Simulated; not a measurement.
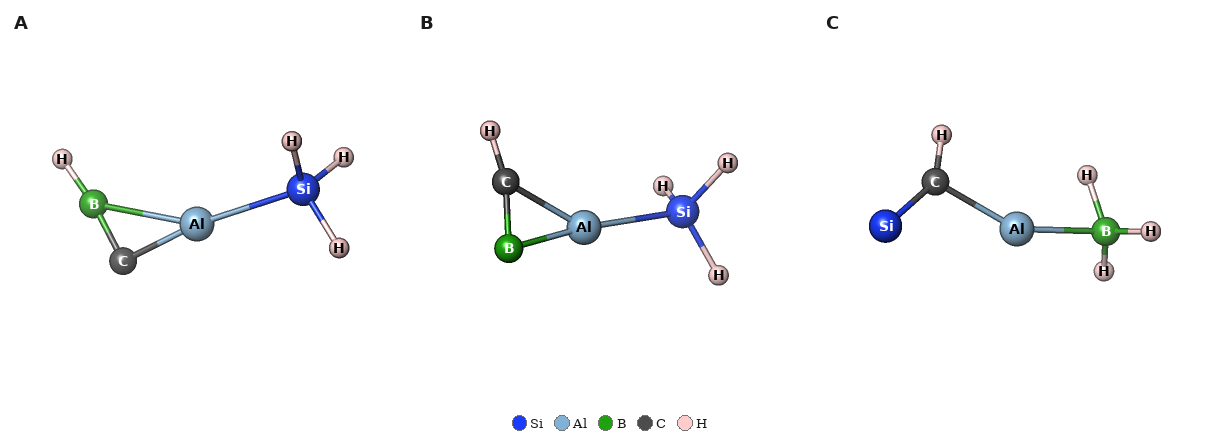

3 stationary structures of one formula. Geometries: PBE0-D4/def2-TZVP. Electronic energies: RHF-CCSD(T) (frozen core)/def2-TZVPP, without zero-point energy. No frequency run is at hand to confirm each as a minimum. Each is one conformer, not always the lowest.

### Rank them by energy, lowest first.

A is lowest; C lies 13.7 kJ/mol above it (Cs), B lies 25.7 kJ/mol above it.

Timing: 3 timed runs behind this (CCSD(T)/def2-TZVPP; inputs of 8 atoms) took 26 to 29 s of wall time each, on 2 threads of Intel Xeon Platinum 8488C. The hosts were shared, and the program was a development build.
